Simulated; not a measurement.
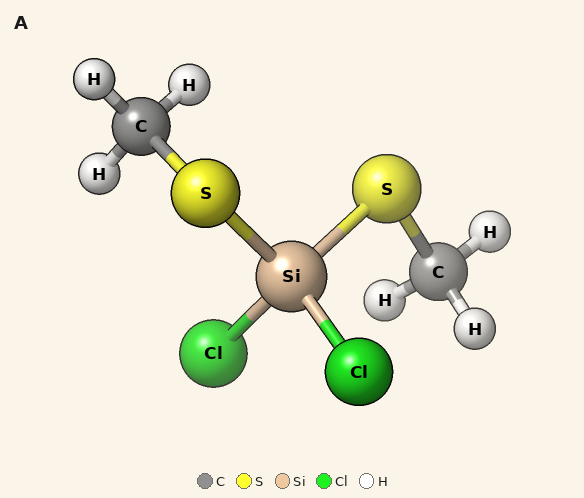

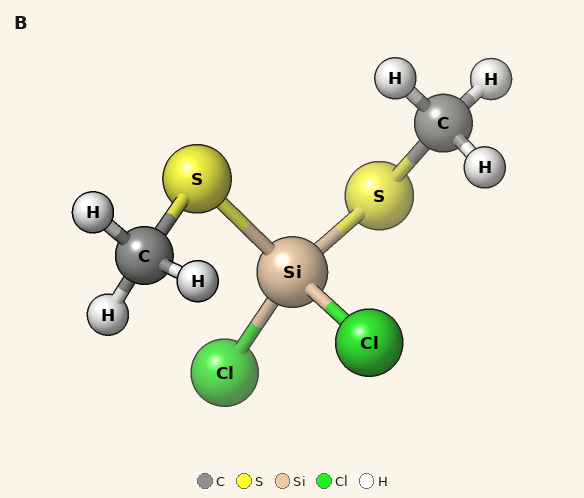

Depth is shown by fading: the farther an atom, the more it takes the colour of the background. Computed geometry: PBE0-D4/def2-TZVP optimisation.

**How are A and B related: the same structure turned, mirror images, conformers, diastereomers or constitutional isomers?**

They are the same structure, C2H6Cl2S2Si (CS[Si](Cl)(Cl)SC), seen from two directions: a rotation takes one into the other. The geometry is chiral (C1), so its mirror image would differ.

The PBE0-D4/def2-TZVP relaxation behind this took 35 s of wall time on one NVIDIA H100 GPU, with 2 threads of AMD EPYC 7R13. Shared host and GPU; development build.
